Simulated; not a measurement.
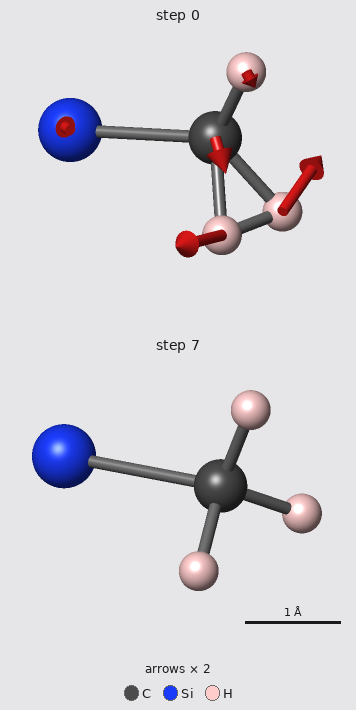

The structure of CH₃Si (multiplicity 2) before (top) and after (bottom) a relaxation, at one scale. The red arrows give the displacements, magnified 2 times.

A ball-and-stick model, seen at a tilt.

Computed with UKS PBE-D4/def2-SVP. (force threshold 0.03 eV/Å; at most 250 steps)

Summarise the run.

Answer. Over 6 accepted moves (7 points after the start) the energy falls by 238.8 kJ/mol. The largest force component goes from 5.6 to 0.014 eV/Å. The line search rejected the trial step at point 6 of the run, counted from 0. The largest moves after the best rigid fit, 0.49 Å, are those of H atoms. Largest moves by element: H 0.49 Å, C 0.20 Å, Si 0.14 Å. Near-neighbour distances that change, for instance: H–H 0.870 → 1.783 Å, C–Si 1.704 → 1.909 Å, C–H 1.060 → 1.120 Å, C–H 1.083 → 1.111 Å. Among the angles between lasting bonds that change: H–C–H 47.8° → 106.1°, H–C–H 115.1° → 106.1°, Si–C–H 123.6° → 115.6°. Cost: 11 s on 2 threads of Arm Neoverse V2, with other jobs on the host.
